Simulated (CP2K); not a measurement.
# Short-range order in 50Al₂O₃–50SiO₂ (mol %) glass

A 50Al₂O₃–50SiO₂ (mol %) glass at 2.93 g/cm³. 80 atoms were held at 4000 K as a melt, then quenched to 300 K at 60 K/ps, with the pair potential of Pedone and co-workers (2006). After that cell and atoms were relaxed with r²SCAN in CP2K, which took the density from 2.79 to 2.93 g/cm³. g(r) compares the number of pairs at each distance with that of a uniform spread of atoms, here smoothed by 0.07 Å.

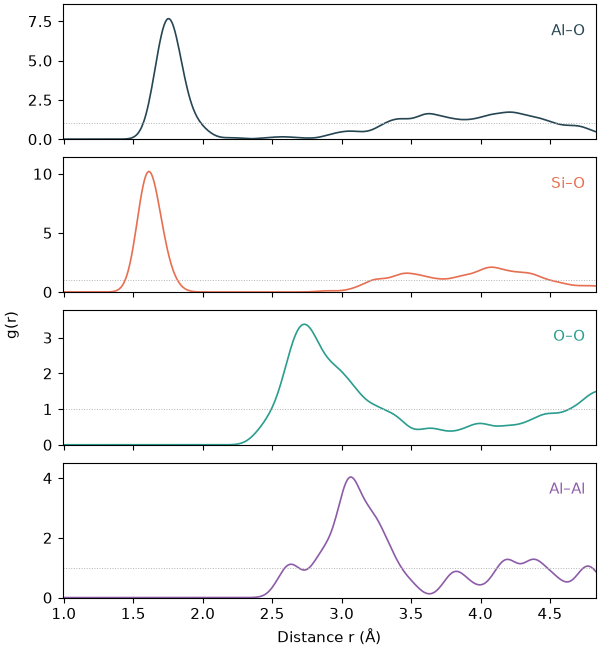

The Al–O bonds average 1.79 Å, with a spread of 0.10 Å. Any cutoff between 2.23 and 2.47 Å counts the same neighbours: 4.20 for each Al atom on average. The Si–O bonds average 1.63 Å, with a spread of 0.05 Å, and no Si–O pair lies between 1.78 and 2.89 Å, so neighbours can be counted without a choice of cutoff: every Si atom has four. The curves end at 4.8 Å, half the width of the periodic box.

Unless a measurement is named, the values are calculated.

Measured cost: 62 min on 4 MPI ranks of Arm Neoverse V1, shared host (CP2K, relaxation, r2SCAN, Al2SiO5, 80 atoms, k-mesh 1×1×1, basis DZVP-UZH).
